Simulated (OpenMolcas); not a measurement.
SiHCl2O: single-point calculation (part 1 of 2)

System: SiHCl2O, multiplicity 2, SMILES [O][SiH](Cl)Cl.
Method: CASSCF/ANO-RCC-VDZP, DKH2 (OpenMolcas 26.06).

The geometry comes from this level: PBE0-D4/def2-TZVP.

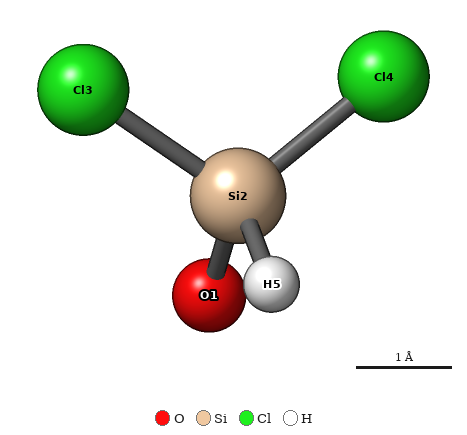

*The structure (ball-and-stick view, seen at a tilt; atoms are numbered from 1 in the order of the input).*

**The input**
```
>>> EXPORT MOLCAS_PRINT=2
&GATEWAY
Coord=geom.xyz
Basis=ANO-RCC-MB
Group=NoSym
&SEWARD
&RASSCF
FileOrb=$CurrDir/step1.RasOrb
Alter=2
1 22 28
1 30 32
Spin=2
Nactel=3 0 0
Inactive=27
Ras2=3
OrbListing=Nothing
>>> COPY $Project.RunFile RUNFIL1
>>> COPY $Project.RasOrb INPORB
&GATEWAY
Coord=geom.xyz
Basis=ANO-RCC-VDZP
Group=NoSym
RICD
&SEWARD
>>> COPY $Project.RunFile RUNFIL2
&EXPBAS
&RASSCF
FileOrb=$Project.ExpOrb
Spin=2
Nactel=3 0 0
Inactive=27
Ras2=3
OrbListing=Nothing
OrbAppear=Compact
```

**File geom.xyz**
```
5

O      0.092100    -0.719000     1.517100
Si     0.084300    -0.040000     0.014900
Cl    -0.523700     1.894600     0.060800
Cl    -1.112100    -1.056100    -1.269800
H      1.509200    -0.153100    -0.364300
```

Launch command:
```bash
export MOLCAS_MEM=1860
pymolcas step2.input > step2.log
```

**Log**
```
--- Start Module: gateway ---

                                              &GATEWAY

                       available to each process: 1.9 GB of memory, 1 thread

++    Symmetry information:
      ---------------------

                    Character Table for C1

                             E
                    a        1  x, y, xy, Rz, z, xz, Ry, yz, Rx, I
--

++    Basis set information:
      ----------------------

      Basis set label: O.ANO-RCC...2S1P.

      Electronic valence basis set:
      ------------------
      Associated Effective Charge   8.000000 au
      Associated Actual Charge      8.000000 au
      Nuclear Model: Point charge

      Shell  nPrim  nBasis  Cartesian Spherical Contaminant
         s      14       2        X
         p       9       1        X

      Basis set label: SI.ANO-RCC...3S2P.

      Electronic valence basis set:
      ------------------
      Associated Effective Charge  14.000000 au
      Associated Actual Charge     14.000000 au
      Nuclear Model: Point charge

      Shell  nPrim  nBasis  Cartesian Spherical Contaminant
         s      17       3        X
         p      12       2        X

      Basis set label: CL.ANO-RCC...3S2P.

      Electronic valence basis set:
      ------------------
      Associated Effective Charge  17.000000 au
      Associated Actual Charge     17.000000 au
      Nuclear Model: Point charge

      Shell  nPrim  nBasis  Cartesian Spherical Contaminant
         s      17       3        X
         p      12       2        X

      Basis set label: H.ANO-RCC...1S.

      Electronic valence basis set:
      ------------------
      Associated Effective Charge   1.000000 au
      Associated Actual Charge      1.000000 au
      Nuclear Model: Point charge

      Shell  nPrim  nBasis  Cartesian Spherical Contaminant
         s       8       1        X
--

++    Molecular structure info:
      -------------------------

                    ************************************************
                    **** Cartesian Coordinates / bohr, angstrom ****
                    ************************************************

     Center  Label                x              y              z                     x              y              z
        1      O1               0.174044      -1.358713       2.866904              0.092100      -0.719000       1.517100
        2      SI2              0.159304      -0.075589       0.028157              0.084300      -0.040000       0.014900
        3      CL3             -0.989650       3.580275       0.114895             -0.523700       1.894600       0.060800
        4      CL4             -2.101564      -1.995740      -2.399574             -1.112100      -1.056100      -1.269800
        5      H5               2.851975      -0.289317      -0.688427              1.509200      -0.153100      -0.364300

                    ***************************************
                    *    InterNuclear Distances / bohr    *
                    ***************************************

               1 O1            2 SI2           3 CL3           4 CL4           5 H5
    1 O1       0.000000
    2 SI2      3.115302        0.000000
    3 CL3      5.772464        3.833140        0.000000
    4 CL4      5.772346        3.833064        6.216981        0.000000
    5 H5       4.577696        2.794575        5.511547        5.511574        0.000000

                    *******************************************
                    *    InterNuclear Distances / angstrom    *
                    *******************************************

               1 O1            2 SI2           3 CL3           4 CL4           5 H5
    1 O1       0.000000
    2 SI2      1.648547        0.000000
    3 CL3      3.054656        2.028410        0.000000
    4 CL4      3.054594        2.028370        3.289885        0.000000
    5 H5       2.422412        1.478825        2.916585        2.916600        0.000000
--

            Nuclear Potential Energy            266.66546212 au

--- Stop Module: gateway /rc=_RC_ALL_IS_WELL_ ---

--- Start Module: seward ---

                                              &SEWARD

                       available to each process: 1.9 GB of memory, 1 thread

               SEWARD will generate:
                  Multipole Moment integrals up to order  2
                  Kinetic Energy integrals
                  Nuclear Attraction integrals (point charge)
                  One-Electron Hamiltonian integrals
                  Velocity integrals
                  Relativistic Douglas-Kroll-Hess integrals:
                    - Parametrization         : EXP
                    - DKH order of Hamiltonian: 2
                    - DKH order of Properties : 0
                         - multipole moment operators
                         - electric potential operators
                         - contact operators
                  Orbital angular momentum around ( -0.8526   0.2721  -0.2954 )
                  Velocity quadrupole around ( -0.8526   0.2721  -0.2954 )
                  Atomic mean-field integrals
                  Two-Electron Repulsion integrals

                   Integrals are discarded if absolute value <: 1.00E-14
                   Integral cutoff threshold is set to       <: 1.00E-16

            Nuclear Potential Energy            266.66546212 au

      Basis set specifications :
      Symmetry species         a
      Basis functions           33

--- Stop Module: seward /rc=_RC_ALL_IS_WELL_ ---
--- Module seward spent 1 second ---

--- Start Module: rasscf ---

                                              &RASSCF

                       available to each process: 1.9 GB of memory, 1 thread

      Header of the ONEINT file:
      --------------------------

      OrdInt status: non-squared

      Cartesian coordinates in angstrom:
      -----------------------------------------------------
      No.  Label        X            Y            Z
      -----------------------------------------------------
       1   O1         0.09210000  -0.71900000   1.51710000
       2   SI2        0.08430000  -0.04000000   0.01490000
       3   CL3       -0.52370000   1.89460000   0.06080000
       4   CL4       -1.11210000  -1.05610000  -1.26980000
       5   H5         1.50920000  -0.15310000  -0.36430000
      -----------------------------------------------------
      Nuclear repulsion energy =  266.66546212

++    Wave function specifications:
      -----------------------------

      Number of closed shell electrons          54
      Number of electrons in active shells       3
      Max number of holes in RAS1 space          0
      Max nr of electrons in RAS3 space          0
      Number of inactive orbitals               27
      Number of active orbitals                  3
      Number of secondary orbitals               3
      Spin quantum number                      0.5
      State symmetry                             1
--

++    Orbital specifications:
      -----------------------

      Symmetry species                           1
                                                 a
      Frozen orbitals                            0
      Inactive orbitals                         27
      Active orbitals                            3
      RAS1 orbitals                              0
      RAS2 orbitals                              3
      RAS3 orbitals                              0
      Secondary orbitals                         3
      Deleted orbitals                           0
      Number of basis functions                 33
--

++    CI expansion specifications:
      ----------------------------

      Number of CSFs                             8
      Number of determinants                     9
      Number of root(s) required                 1
      Root chosen for geometry opt.              1
      CI root used                               1

      highest root included in the CI            1
      max. size of the explicit Hamiltonian      8
--

++    Optimization specifications:
      ----------------------------

      RASSCF algorithm: Conventional
      Maximum number of macro iterations       200
      Maximum number of SX iterations          100
      Threshold for RASSCF energy            1.000E-08
      Threshold for max MO rotation          1.000E-01
      Threshold for max BLB element          1.000E-04
      Level shift parameter                  5.000E-01
      Make Quasi-Newton update
--

      The MO-coefficients are taken from the file:
      step1.RasOrb
      Title: RASSCF canonical orbitals for CASPT2

      Total molecular charge    0.00

      Molecular orbitals exchanged:
        In symmetry  1 :  22  28
        In symmetry  1 :  30  32

      ************************************************************************************************************************
      *                                            Wave function control section                                             *
      ************************************************************************************************************************

                                         RASSCF iterations: Energy and convergence statistics
                                         ----------------------------------------------------

          iter iter root      energy       change     param      element    value   shift minimum  type update hh:mm:ss
 Nr of preliminary CI iterations:   1
      Total energies have been shifted. Add                -1000.00 au
        1   1    5    1  -286.71064454    0.00E+00  -3.47E-01*  17  28 1  1.37E-03*  0.28   0.00    SX    NO    0:00:00
        2   1    7    1  -286.71488765   -4.24E-03* -1.77E-01*  23  30 1  4.01E-03*  0.29   0.00    SX    NO    0:00:00
        3   1    7    1  -286.71769456   -2.81E-03* -1.54E-01*  30  33 1  4.23E-03*  0.29   0.00    SX    NO    0:00:00
        4   1    8    1  -286.72054657   -2.85E-03* -1.10E-01*  30  33 1  4.19E-03*  0.29   0.00    SX    NO    0:00:00
        5   1    8    1  -286.72212496   -1.58E-03* -8.67E-02   30  33 1  2.72E-03*  0.30   2.05    LS   YES    0:00:00
        6   1    8    1  -286.72278552   -6.61E-04* -3.52E-02   28  33 1 -4.83E-03*  0.30   1.45    LS   YES    0:00:00
        7   1    7    1  -286.72286420   -7.87E-05* -1.63E-02   28  33 1 -6.06E-03*  0.30   1.17    QN   YES    0:00:00
        8   1    7    1  -286.72293239   -6.82E-05* -1.29E-02   28  33 1 -2.65E-03*  0.30   1.82    LS   YES    0:00:00
        9   1    7    1  -286.72295100   -1.86E-05*  4.64E-03   23  30 1 -1.03E-03*  0.30   1.09    QN   YES    0:00:00
       10   1    6    1  -286.72295632   -5.32E-06*  2.25E-03   28  32 1  4.96E-04*  0.30   1.49    LS   YES    0:00:00
       11   1    6    1  -286.72295698   -6.67E-07* -1.28E-03   28  33 1  4.97E-04*  0.30   1.03    QN   YES    0:00:00
       12   1    6    1  -286.72295783   -8.49E-07* -1.01E-03   17  29 1  2.83E-04*  0.30   1.80    LS   YES    0:00:00
       13   1    6    1  -286.72295806   -2.29E-07*  4.95E-04   17  29 1  2.17E-04*  0.30   1.07    QN   YES    0:00:00
       14   1    6    1  -286.72295826   -1.95E-07*  6.88E-04   17  29 1  1.51E-04*  0.30   2.39    LS   YES    0:00:00
       15   1    5    1  -286.72295837   -1.10E-07* -1.93E-04   28  33 1 -1.06E-04*  0.30   1.08    QN   YES    0:00:00
       16   1    5    1  -286.72295841   -3.92E-08* -2.64E-04   17  32 1  4.66E-05   0.30   2.37    LS   YES    0:00:00
       17   1    5    1  -286.72295842   -1.07E-08* -1.81E-04   28  33 1  6.34E-05   0.30   0.71    QN   YES    0:00:00
       18   1    4    1  -286.72295843   -8.42E-09  -6.36E-05   23  30 1 -1.16E-05   0.30   1.32    QN   YES    0:00:00
      Convergence after 18 iterations
       19   1    4    1  -286.72295843   -1.43E-09  -6.36E-05   28  32 1 -5.28E-06   0.30   1.32    QN   YES    0:00:00

      ************************************************************************************************************************
                                                      Wave function printout:
                       occupation of active orbitals, and spin coupling of open shells (u,d: Spin up or down)
      ************************************************************************************************************************

      Note: transformation to natural orbitals
      has been made, which may change the order of the CSFs.

      printout of CI-coefficients larger than  0.05 for root  1
      energy=   -1286.722958
      conf/sym  111     Coeff  Weight
             1  2u0   0.99429 0.98861
             8  0u2   0.09513 0.00905

      Natural orbitals and occupation numbers for root  1
      sym 1:   1.979563   0.999999   0.020438

      ************************************************************************************************************************
      *                                                    Final results                                                     *
      ************************************************************************************************************************

++    Final optimization conditions:
      ------------------------------

      Average CI energy                           -1286.72295843
      RASSCF energy for state  1                  -1286.72295843
      Super-CI energy                                -0.00000000
      RASSCF energy change                           -0.00000000
      Max change in MO coefficients               7.870E-05
      Max non-diagonal density matrix element    -6.364E-05
      Maximum BLB matrix element                 -5.283E-06
      (orbital pair  28,  32 in symmetry   1)
      Norm of electronic gradient            1.227E-05
--

      Final state energy(ies):
      ------------------------

::    RASSCF root number  1 Total energy:  -1286.72295843
      Von Neumann Entropy (Root   1) =  0.58224

      Mulliken population analysis for root number:  1
      -----------------------------------------------

++    Molecular charges:
      ------------------

      Mulliken charges per centre
      ---------------------------

                O1      SI2     CL3     CL4     H5
      Total    8.4436 12.9002 17.3210 17.3210  1.0142

      N-E     -0.4436  1.0998 -0.3210 -0.3210 -0.0142

      Total electronic charge=   57.000000

      Total            charge=   -0.000000
--

      Expectation values of various properties for root number:  1
      -----------------------------------------------------------

++    Molecular properties:
      ---------------------

      Charge (e):
                      =   -0.0000
      Dipole Moment (debye):
      Origin of the operator (angstrom)=   -0.4512    0.1440   -0.1563
                   X=  1.6240E+00               Y= -2.0552E-01               Z= -2.6267E-01           Total=  1.6579E+00
      Quadrupole Moment (debye*angstrom):
      Origin of the operator (angstrom)=   -0.4512    0.1440   -0.1563
                  XX= -4.6281E+01              XY= -4.8886E-01              XZ= -1.9495E+00              YY= -5.2978E+01
                  YZ= -1.4763E-01              ZZ= -5.1952E+01
      In traceless form (debye*angstrom)
                  XX=  6.1835E+00              XY= -7.3330E-01              XZ= -2.9243E+00              YY= -3.8611E+00
                  YZ= -2.2145E-01              ZZ= -2.3224E+00
--

      Mulliken spin population analysis for root number:  1
      ---------------------------------------------------

++    Molecular charges:
      ------------------

      Mulliken spin population per centre
      ---------------------------

                O1      SI2     CL3     CL4     H5
      Total    1.0178 -0.0373  0.0020  0.0020  0.0154

      Total electronic spin=    1.000000
--

      LoProp population analysis for root number:  1
      -----------------------------------------------

++    LoProp analysis:
      ----------------

++    Static properties:
      ------------------

      LoProp Charges per center

                   O1       SI2      CL3      CL4      H5
      Nuclear      8.0000  14.0000  17.0000  17.0000   1.0000
      Electronic  -8.3339 -13.1594 -17.2300 -17.2300  -1.0467

      Total       -0.3339   0.8406  -0.2300  -0.2300  -0.0467
--

      Natural Bond Order analysis for root number:  1
```

Cost: the OpenMolcas run behind this (5 atoms in its input) took 5.7 s (wall time) on one thread of Intel Xeon 6975P-C (Granite Rapids). The host was shared, so the time is rough.
